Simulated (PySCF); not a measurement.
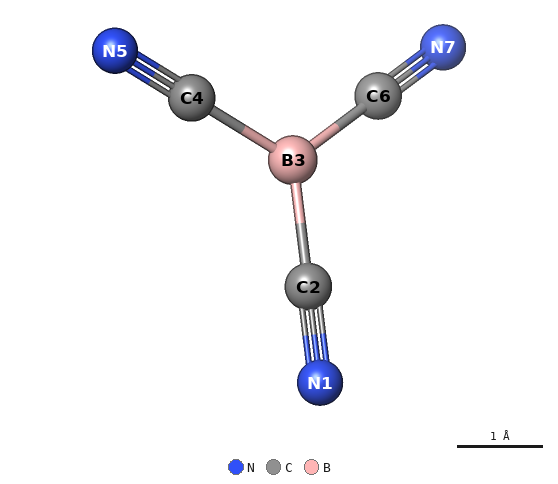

The atoms are numbered. Computed geometry: PBE0-D3(BJ)/def2-SVP optimisation. No frequency run is at hand to confirm it as a minimum.

List the bonds and their lengths.

```json
{"bond": "N1–C2", "length (Å)": "1.161", "order": "triple"}
{"bond": "C2–B3", "length (Å)": "1.529", "order": "single"}
{"bond": "B3–C4", "length (Å)": "1.529", "order": "single"}
{"bond": "B3–C6", "length (Å)": "1.529", "order": "single"}
{"bond": "C4–N5", "length (Å)": "1.161", "order": "triple"}
{"bond": "C6–N7", "length (Å)": "1.161", "order": "triple"}
```

The PBE0-D3(BJ)/def2-SVP geometry optimisation behind this (7 atoms in its input) took 8.3 s of wall time on one thread (processor not recorded).
